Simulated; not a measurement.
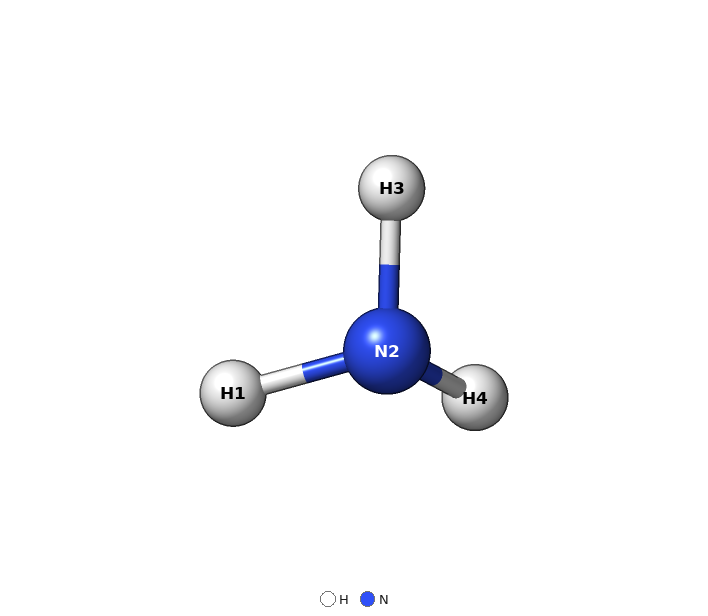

Harmonic vibrations computed with RKS PBE0-D4/def2-TZVP at a stationary point of the same level.

Question: Is this a minimum or a saddle point?

Answer: A minimum: no imaginary frequency, and the lowest mode lies at 1031 cm⁻¹.

Question: How many vibrational modes are there, and where do they lie?

Answer: 6 modes: 1031, 1669, 1670, 3502, 3631, 3632 cm⁻¹.

The PBE0-D4/def2-TZVP vibrational analysis behind this (4 atoms in its input) took 2.5 s (wall time) on 4 threads of Arm Neoverse V1. The host was shared, and the program was a development build.
